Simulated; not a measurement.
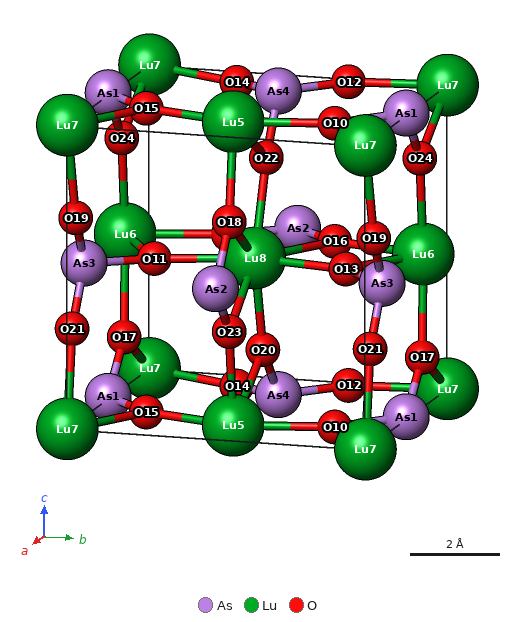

**Figure 1.** The starting structure (ball-and-stick view of the cell of the calculation, seen slightly off an axis; atoms are numbered from 1 in the order of the input). An atom can appear more than once, as a periodic image.

## LuAsO4: geometry relaxation (part 1 of 3)

- system: LuAsO4 (24 atoms in the cell)
- method: DFT PBE+U, scalar-relativistic, plane waves, PAW, Ueff = 7 eV on O p, no spin polarisation

The structure was built on a prototype by a generator; it need not be a known phase. It belongs to a series of runs on one base structure; here: the perfect supercell shaken and relaxed. Figures and captions count atoms from 1; the log counts them from 0 in places.

Input
```yaml
crystal:
  lattice:
    - [0.0, 0.0, -6.3501799259]
    - [0.0, 7.0213021783, 0.0]
    - [7.0213021783, 0.0, 0.0]
  atoms:
    - { symbol: As, position: [0.4976770424, 0.00102256, 0.0099335759] }
    - { symbol: As, position: [0.0030564684, 0.5003628799, 0.4985452826] }
    - { symbol: As, position: [0.7619060581, -0.0069539078, 0.5010537381] }
    - { symbol: As, position: [0.2478955852, 0.5031637556, -0.0002273183] }
    - { symbol: Lu, position: [0.7496405959, 0.4899207368, -0.0022929257] }
    - { symbol: Lu, position: [0.2651730513, -0.0062621886, 0.4989612989] }
    - { symbol: Lu, position: [-0.0055995908, 0.0010293285, 0.0019700276] }
    - { symbol: Lu, position: [0.5054070336, 0.494640146, 0.5002571144] }
    - { symbol: O, position: [0.1713286907, 0.3138319775, 0.4998986259] }
    - { symbol: O, position: [0.6737290049, 0.8096075396, -0.0015843955] }
    - { symbol: O, position: [0.5840085431, 0.1794992555, 0.4930921175] }
    - { symbol: O, position: [0.0756360647, 0.6909965728, 0.0083326227] }
    - { symbol: O, position: [0.5861452615, 0.8224193369, 0.5017737568] }
    - { symbol: O, position: [0.0933596944, 0.3210565746, -0.0148070215] }
    - { symbol: O, position: [0.6710536828, 0.1767249983, 0.004780346] }
    - { symbol: O, position: [0.1649116812, 0.6692968866, 0.4990440721] }
    - { symbol: O, position: [0.3238088994, 0.0066162597, 0.171191496] }
    - { symbol: O, position: [0.8336545615, 0.4999287508, 0.6845735443] }
    - { symbol: O, position: [0.9193544873, 0.0082395728, 0.6821483697] }
    - { symbol: O, position: [0.4244886053, 0.4998324763, 0.1831199144] }
    - { symbol: O, position: [0.9183246567, -0.0042728985, 0.31611447] }
    - { symbol: O, position: [0.4146305651, 0.5086943108, 0.8136106225] }
    - { symbol: O, position: [0.829706922, 0.4985017744, 0.3228266411] }
    - { symbol: O, position: [0.3249485554, -0.0011291232, 0.8267456662] }
basis:
  ecutwfc: 420
  xc_grid: 2
kpoints:
  mp_grid: { grid: [2, 2, 2], shift: [0.0, 0.0, 0.0] }
hamiltonian:
  xc: pbe
  hubbard: { sites: [{ species: O, l: p, u_eff: 7.0 }] }
scf:
  occupations: { method: gaussian, width: 0.02 }
output:
  forces: true
  stress: false
  eigenvalues: true
relax:
  adjacent_minimum: "off"
  f_tol: 0.03
  max_steps: 25
```

Run as:
```bash
dft run input.yaml --threads 8 --pin off --max-ram 14336MiB --backend cpu --events-out ev --progress --plain --runs-dir out
```

Log
```
As: projections on atomic orbitals take those of the free atom [Ar] 3d10 4s2 4p3, of charge +0.00 (hamiltonian.pseudopotentials.projection_atoms); the dataset's partial waves leave at most 1.7e-6 of an orbital's norm unspanned inside its sphere
Lu: projections on atomic orbitals take those of the free atom [Kr 4d10] 4f14 5s2 5p6 5d1 6s2, of charge +0.00 (hamiltonian.pseudopotentials.projection_atoms); the dataset's partial waves leave at most 5.1e-5 of an orbital's norm unspanned inside its sphere
O: projections on atomic orbitals take those of the free atom [He] 2s2 2p4, of charge +0.00 (hamiltonian.pseudopotentials.projection_atoms); the dataset's partial waves leave at most 1.9e-8 of an orbital's norm unspanned inside its sphere
Engine: dft, aarch64-unknown-linux-gnu
Pseudopotentials: kind: paw
Pseudopotential: As, paw, valence charge 15, recommended cutoff 420 eV (normal), As.paw
Pseudopotential: Lu, paw, valence charge 25, recommended cutoff 420 eV (normal), Lu.paw
Pseudopotential: O, paw, valence charge 6, recommended cutoff 420 eV (normal), O.paw
Functional definition: PBE
  parameter kappa = 0.804
  parameter beta = 0.06672455060314922
  exchange = pbe_x(kappa = kappa, mu = beta*pi^2/3)
  correlation = pbe_c(beta = beta)
Crystal: 24 atoms, lattice volume = 313.056 Å³
Basis set: ecut = 420 eV, 6137 PW (Γ), exchange–correlation on 90×96×96 points (8 copies of the dense FFT grid, shifted against one another)
Bands: 154, of which v1, the nominal top of the filled ones, is band 128 counted from 1 (127 counted from 0)
Symmetry: 1 space group operations
Space group: P1 (ITA 1), of the structure as read, at distance tolerance 6.8e-5 Å
k-points: 8
Non-local potential: As, projectors of the file, l = 0: 2, l = 1: 2, l = 2: 3, l = 3: 1
Non-local potential: Lu, projectors of the file, l = 0: 3, l = 1: 2, l = 2: 2, l = 3: 3
Non-local potential: O, projectors of the file, l = 0: 2, l = 1: 2, l = 2: 1
PAW form: soft (Blöchl's): semilocal exchange-correlation on the pseudo side does not see the compensation charge
PAW one-centre angular grid: As, 590 points (default); XC on 64 Gauss nodes
PAW one-centre angular grid: Lu, 590 points (default); XC on 64 Gauss nodes
PAW one-centre angular grid: O, 110 points (default); XC on 64 Gauss nodes
Initial density: superposition of atomic densities (chi_scale 0.1, normalization cell, long waves of neutral atoms under a Hubbard term (reshape's long-wave potential 0.04 eV rms, cloud 2.53 Å wide))
Initial wavefunctions: pseudopotential atomic-orbital guess
Functional: x = pbe(κ = 0.804, μ = 0.2195149727645171), c = pbe(β = 0.06672455060314922)
SCF iter   1: F=—  HF=-87411.818456 eV  |F-HF|=—  |Δ(HF+E_count)|=         —  Δρ=1.08e-1  dr2=5.56e1  ethr=3.10e-3  ⟨swp⟩=5.0  Hψ=4962  notcnv=0  defer=14
preconditioner: auto → Resta (q_TF=auto, 2.638 Å⁻¹)  ε∞=3.8  [insulator: Δε(μ)=5.013 eV  Ē_g=19.755 eV  σ=0.020 eV  W_gap=1.00  n_scr=84 (ndim 8)  ℏωp=33.1 eV  f_vac=0.036  D(μ)=0.00/eV (n_scr^D=0)  ε∞_Penn≈3.8]
SCF iter   2: F=—  HF=-87406.315745 eV  |F-HF|=—  |Δ(HF+E_count)|=    5.50e0  Δρ=4.74e-2  dr2=1.00e1  ethr=3.10e-3  ⟨swp⟩=4.5  Hψ=3190  notcnv=0  defer=166
SCF iter   3: F=—  HF=-87408.859156 eV  |F-HF|=—  |Δ(HF+E_count)|=    2.54e0  Δρ=2.91e-2  dr2=2.47e0  ethr=3.10e-3  ⟨swp⟩=4.1  Hψ=3203  notcnv=0  defer=158
SCF iter   4: F=—  HF=-87405.696848 eV  |F-HF|=—  |Δ(HF+E_count)|=    3.16e0  Δρ=1.14e-2  dr2=2.60e-1  ethr=9.65e-4  ⟨swp⟩=4.2  Hψ=3346  notcnv=0  defer=164
SCF iter   5: F=—  HF=-87405.911944 eV  |F-HF|=—  |Δ(HF+E_count)|=   2.15e-1  Δρ=3.68e-3  dr2=4.07e-2  ethr=1.02e-4  ⟨swp⟩=3.6  Hψ=3320  notcnv=0  defer=164
SCF iter   6: F=—  HF=-87405.905752 eV  |F-HF|=—  |Δ(HF+E_count)|=   6.19e-3  Δρ=1.27e-3  dr2=4.02e-3  ethr=1.59e-5  ⟨swp⟩=3.5  Hψ=2564  notcnv=0  defer=164
SCF iter   7: F=—  HF=-87405.906365 eV  |F-HF|=—  |Δ(HF+E_count)|=   6.13e-4  Δρ=7.53e-4  dr2=1.39e-3  ethr=1.57e-6  ⟨swp⟩=3.0  Hψ=3475  notcnv=0  defer=164
SCF iter   8: F=—  HF=-87405.906089 eV  |F-HF|=—  |Δ(HF+E_count)|=   2.75e-4  Δρ=4.03e-4  dr2=4.83e-4  ethr=5.45e-7  ⟨swp⟩=3.0  Hψ=2361  notcnv=0  defer=164
SCF iter   9: F=—  HF=-87405.906950 eV  |F-HF|=—  |Δ(HF+E_count)|=   8.60e-4  Δρ=1.35e-4  dr2=6.57e-5  ethr=1.89e-7  ⟨swp⟩=2.4  Hψ=2141  notcnv=0  defer=164
SCF iter  10: F=-87405.907001 eV  HF=-87405.907007 eV  |F-HF|=5.92e-6  |Δ(HF+E_count)|=   5.77e-5  Δρ=7.02e-5  dr2=1.27e-5  ethr=8.79e-9  ⟨swp⟩=16.6  Hψ=10231  notcnv=0
SCF 1 converged in 10 iterations: F = -87405.907001 eV  dr2 = 1.27e-5
  greatest PAW one-centre occupation: 1.000 electrons in one spin orbital (limit 2), on the As atom at site 1 (counted from 0), in its partial waves of l = 2
relax step   1: F+E_penalty+E_count = -87405.90700132 eV  Δ(F+E_penalty+E_count) = +0.000e0 eV  max|allowed force component| = 4.322e0 eV/Å  Δτ_max = 0.0000 Å  (10 SCF iters, dr2 threshold 2.25e-5 eV, accepted)
Initial density: handed on by an earlier stage of this run
Initial wavefunctions: those handed on with the density
iter 1 solved again at ethr=5.98e-4 eV; its pass at ethr=3.10e-3 eV (dr2=1.53e0 eV) is discarded
SCF iter   1: F=—  HF=-87407.066036 eV  |F-HF|=—  |Δ(HF+E_count)|=         —  Δρ=2.93e-2  dr2=1.54e0  ethr=5.98e-4  ⟨swp⟩=2.0  Hψ=6010  notcnv=0  defer=86
preconditioner: auto → Resta (q_TF=auto, 2.638 Å⁻¹)  ε∞=3.7  [insulator: Δε(μ)=5.959 eV  Ē_g=20.007 eV  σ=0.020 eV  W_gap=1.00  n_scr=84 (ndim 8)  ℏωp=33.1 eV  f_vac=0.136  D(μ)=0.00/eV (n_scr^D=0)  ε∞_Penn≈3.7]
SCF iter   2: F=—  HF=-87406.719150 eV  |F-HF|=—  |Δ(HF+E_count)|=   3.47e-1  Δρ=1.27e-2  dr2=2.20e-1  ethr=5.98e-4  ⟨swp⟩=3.2  Hψ=1973  notcnv=0  defer=86
SCF iter   3: F=—  HF=-87406.696760 eV  |F-HF|=—  |Δ(HF+E_count)|=   2.24e-2  Δρ=5.12e-3  dr2=3.57e-2  ethr=8.59e-5  ⟨swp⟩=3.5  Hψ=2262  notcnv=0  defer=169
SCF iter   4: F=—  HF=-87406.703595 eV  |F-HF|=—  |Δ(HF+E_count)|=   6.84e-3  Δρ=2.46e-3  dr2=1.39e-2  ethr=1.39e-5  ⟨swp⟩=3.1  Hψ=2437  notcnv=0  defer=170
SCF iter   5: F=—  HF=-87406.700747 eV  |F-HF|=—  |Δ(HF+E_count)|=   2.85e-3  Δρ=4.40e-4  dr2=4.87e-4  ethr=5.41e-6  ⟨swp⟩=2.4  Hψ=2013  notcnv=0  defer=170
SCF iter   6: F=—  HF=-87406.700836 eV  |F-HF|=—  |Δ(HF+E_count)|=   8.92e-5  Δρ=2.68e-4  dr2=1.86e-4  ethr=1.90e-7  ⟨swp⟩=3.0  Hψ=2755  notcnv=0  defer=170
SCF iter   7: F=—  HF=-87406.700829 eV  |F-HF|=—  |Δ(HF+E_count)|=   6.81e-6  Δρ=1.07e-4  dr2=3.85e-5  ethr=3.91e-8  ⟨swp⟩=13.1  Hψ=9011  notcnv=0
SCF iter   8: F=-87406.700848 eV  HF=-87406.700846 eV  |F-HF|=1.93e-6  |Δ(HF+E_count)|=   1.70e-5  Δρ=3.90e-5  dr2=5.33e-6  ethr=1.51e-8  ⟨swp⟩=8.0  Hψ=6301  notcnv=0
SCF 2 converged in 8 iterations: F = -87406.700848 eV  dr2 = 5.33e-6
relax step   2: F+E_penalty+E_count = -87406.70084816 eV  Δ(F+E_penalty+E_count) = -7.938e-1 eV  max|allowed force component| = 1.644e0 eV/Å  Δτ_max = 0.1840 Å  (8 SCF iters, dr2 threshold 1.00e-4 eV, accepted)
SCF iter   1: F=—  HF=-87407.233245 eV  |F-HF|=—  |Δ(HF+E_count)|=         —  Δρ=1.86e-2  dr2=6.94e-1  ethr=2.63e-3  ⟨swp⟩=5.5  Hψ=3494  notcnv=0  defer=62
preconditioner: auto → Resta (q_TF=auto, 2.638 Å⁻¹)  ε∞=3.7  [insulator: Δε(μ)=5.928 eV  Ē_g=19.995 eV  σ=0.020 eV  W_gap=1.00  n_scr=84 (ndim 8)  ℏωp=33.1 eV  f_vac=0.136  D(μ)=0.00/eV (n_scr^D=0)  ε∞_Penn≈3.7]
SCF iter   2: F=—  HF=-87407.072596 eV  |F-HF|=—  |Δ(HF+E_count)|=   1.61e-1  Δρ=8.50e-3  dr2=1.08e-1  ethr=2.71e-4  ⟨swp⟩=3.1  Hψ=2302  notcnv=0  defer=172
SCF iter   3: F=—  HF=-87407.065300 eV  |F-HF|=—  |Δ(HF+E_count)|=   7.30e-3  Δρ=3.33e-3  dr2=1.54e-2  ethr=4.23e-5  ⟨swp⟩=3.6  Hψ=2165  notcnv=0  defer=172
SCF iter   4: F=—  HF=-87407.068519 eV  |F-HF|=—  |Δ(HF+E_count)|=   3.22e-3  Δρ=1.81e-3  dr2=7.08e-3  ethr=6.02e-6  ⟨swp⟩=3.0  Hψ=2528  notcnv=0  defer=172
SCF iter   5: F=—  HF=-87407.067054 eV  |F-HF|=—  |Δ(HF+E_count)|=   1.46e-3  Δρ=3.72e-4  dr2=3.42e-4  ethr=2.76e-6  ⟨swp⟩=2.0  Hψ=1933  notcnv=0  defer=172
SCF iter   6: F=—  HF=-87407.067165 eV  |F-HF|=—  |Δ(HF+E_count)|=   1.11e-4  Δρ=1.38e-4  dr2=4.69e-5  ethr=1.34e-7  ⟨swp⟩=2.6  Hψ=2104  notcnv=0  defer=172
SCF iter   7: F=-87407.067123 eV  HF=-87407.067155 eV  |F-HF|=3.20e-5  |Δ(HF+E_count)|=   1.00e-5  Δρ=8.54e-5  dr2=1.78e-5  ethr=1.83e-8  ⟨swp⟩=15.0  Hψ=8249  notcnv=0
SCF 3 converged in 7 iterations: F = -87407.067123 eV  dr2 = 1.78e-5
  greatest PAW one-centre occupation: 1.000 electrons in one spin orbital (limit 2), on the As atom at site 0 (counted from 0), in its partial waves of l = 2
relax step   3: F+E_penalty+E_count = -87407.06712333 eV  Δ(F+E_penalty+E_count) = -3.663e-1 eV  max|allowed force component| = 3.569e-2 eV/Å  Δτ_max = 0.1165 Å  (7 SCF iters, dr2 threshold 1.00e-4 eV, accepted)
iter 1 solved again at ethr=6.95e-9 eV; its pass at ethr=3.10e-3 eV (dr2=1.78e-5 eV) is discarded
SCF iter   1: F=—  HF=-87407.067155 eV  |F-HF|=—  |Δ(HF+E_count)|=         —  Δρ=8.54e-5  dr2=1.78e-5  ethr=6.95e-9  ⟨swp⟩=1.0  Hψ=2912  notcnv=0
preconditioner: auto → Resta (q_TF=auto, 2.638 Å⁻¹)  ε∞=3.7  [insulator: Δε(μ)=5.902 eV  Ē_g=19.990 eV  σ=0.020 eV  W_gap=1.00  n_scr=84 (ndim 8)  ℏωp=33.1 eV  f_vac=0.136  D(μ)=0.00/eV (n_scr^D=0)  ε∞_Penn≈3.7]
SCF iter   2: F=—  HF=-87407.067151 eV  |F-HF|=—  |Δ(HF+E_count)|=   4.53e-6  Δρ=4.46e-5  dr2=5.04e-6  ethr=6.95e-9  ⟨swp⟩=3.0  Hψ=2386  notcnv=0
SCF iter   3: F=—  HF=-87407.067148 eV  |F-HF|=—  |Δ(HF+E_count)|=   2.91e-6  Δρ=2.45e-5  dr2=1.96e-6  ethr=1.97e-9  ⟨swp⟩=3.0  Hψ=2247  notcnv=0
SCF iter   4: F=—  HF=-87407.067149 eV  |F-HF|=—  |Δ(HF+E_count)|=   1.22e-6  Δρ=9.46e-6  dr2=4.00e-7  ethr=7.65e-10  ⟨swp⟩=2.0  Hψ=1912  notcnv=0
SCF iter   5: F=-87407.067149 eV  HF=-87407.067149 eV  |F-HF|=1.22e-9  |Δ(HF+E_count)|=   3.99e-7  Δρ=4.93e-6  dr2=8.48e-8  ethr=3.91e-11  ⟨swp⟩=7.4  Hψ=7300  notcnv=0
SCF 4 converged in 5 iterations: F = -87407.067149 eV  dr2 = 8.48e-8
relax step   4: F+E_penalty+E_count = -87407.06714946 eV  Δ(F+E_penalty+E_count) = -2.613e-5 eV  max|allowed force component| = 3.622e-2 eV/Å  Δτ_max = 0.0000 Å  (5 SCF iters, accepted)
SCF iter   1: F=—  HF=-87407.067648 eV  |F-HF|=—  |Δ(HF+E_count)|=         —  Δρ=7.14e-4  dr2=1.30e-3  ethr=3.20e-6  ⟨swp⟩=3.0  Hψ=2293  notcnv=0  defer=172
preconditioner: auto → Resta (q_TF=auto, 2.638 Å⁻¹)  ε∞=3.7  [insulator: Δε(μ)=5.898 eV  Ē_g=19.989 eV  σ=0.020 eV  W_gap=1.00  n_scr=84 (ndim 8)  ℏωp=33.1 eV  f_vac=0.136  D(μ)=0.00/eV (n_scr^D=0)  ε∞_Penn≈3.7]
SCF iter   2: F=—  HF=-87407.067303 eV  |F-HF|=—  |Δ(HF+E_count)|=   3.45e-4  Δρ=3.06e-4  dr2=1.81e-4  ethr=5.08e-7  ⟨swp⟩=2.0  Hψ=2058  notcnv=0  defer=172
SCF iter   3: F=—  HF=-87407.067282 eV  |F-HF|=—  |Δ(HF+E_count)|=   2.06e-5  Δρ=1.41e-4  dr2=2.35e-5  ethr=7.06e-8  ⟨swp⟩=2.5  Hψ=2115  notcnv=0  defer=172
SCF iter   4: F=—  HF=-87407.067576 eV  |F-HF|=—  |Δ(HF+E_count)|=   2.94e-4  Δρ=8.07e-5  dr2=1.43e-5  ethr=9.16e-9  ⟨swp⟩=2.5  Hψ=2055  notcnv=0  defer=172
SCF iter   5: F=—  HF=-87407.067573 eV  |F-HF|=—  |Δ(HF+E_count)|=   3.44e-6  Δρ=1.58e-5  dr2=5.96e-7  ethr=5.59e-9  ⟨swp⟩=2.0  Hψ=1793  notcnv=0  defer=172
SCF iter   6: F=—  HF=-87407.067573 eV  |F-HF|=—  |Δ(HF+E_count)|=   3.82e-8  Δρ=7.05e-6  dr2=1.08e-7  ethr=3.91e-11  ⟨swp⟩=14.1  Hψ=8220  notcnv=0
SCF iter   7: F=-87407.067573 eV  HF=-87407.067573 eV  |F-HF|=1.38e-8  |Δ(HF+E_count)|=   2.15e-8  Δρ=3.52e-6  dr2=3.14e-8  ethr=3.91e-11  ⟨swp⟩=6.0  Hψ=6173  notcnv=0
SCF 5 converged in 7 iterations: F = -87407.067573 eV  dr2 = 3.14e-8
  greatest PAW one-centre occupation: 1.000 electrons in one spin orbital (limit 2), on the As atom at site 2 (counted from 0), in its partial waves of l = 2
relax step   5: F+E_penalty+E_count = -87407.06757268 eV  Δ(F+E_penalty+E_count) = -4.232e-4 eV  max|allowed force component| = 1.809e-3 eV/Å  Δτ_max = 0.0048 Å  (7 SCF iters, accepted)
```

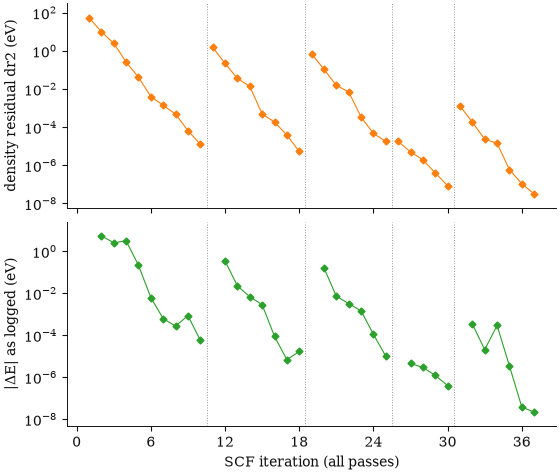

**Figure 2.** Convergence of the self-consistent field: density residual dr2 and size of the energy change against the SCF iteration. The dotted lines part the SCF passes of the relaxation: geometry steps, rejected trials and re-solves on a re-selected basis. The 5 passes take 5 to 10 iterations each, 37 in all.

Run time: the PBE+U relaxation behind this (24 atoms in its input) needed 25 s of wall time on 8 threads of Arm Neoverse V2, with a peak memory of 2 GiB. The host was shared, and the program was a development build.
